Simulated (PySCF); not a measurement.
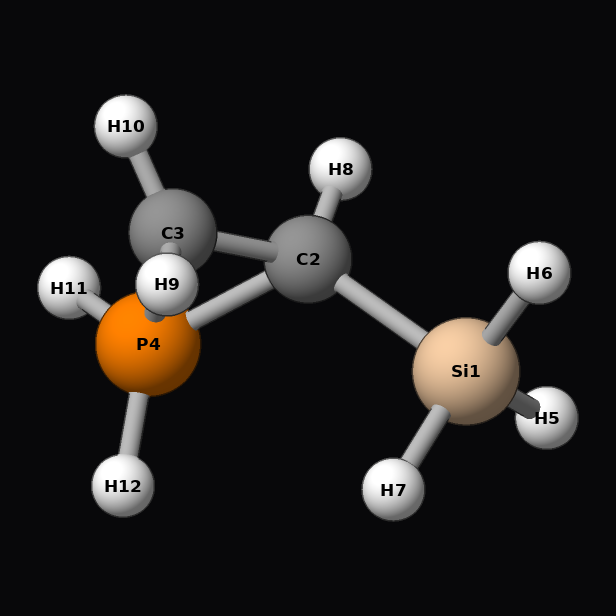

State: charge +1, singlet. The geometry was computed by an optimisation with GFN2-xTB. No frequency run is at hand to confirm it as a minimum. Level of theory: GIAO PBE0/pcSseg-1 NMR shielding, non-relativistic, gas phase (PySCF 2.14.0). Principal shieldings σ11 ≤ σ22 ≤ σ33, span Ω = σ33 − σ11, skew κ = 3(σiso − σ22)/Ω.

Give the shielding tensors of the P atoms.

| atom | σ11 | σ22 | σ33 | σiso | Ω | κ |
| --- | --- | --- | --- | --- | --- | --- |
| P4 | 366.6 | 427.7 | 794.9 | 529.7 | 428.2 | 0.71 |

Shieldings and span in ppm.

The geometry is semi-empirical. Around P, Si such bond lengths and angles can be off by a tenth of an ångström or more and by several degrees, and values that hang on the shape move with them.

Time and hardware: the PBE0/pcSseg-1 NMR shielding run behind this (12 atoms in its input) took 37 s of wall time on one thread (processor not recorded).
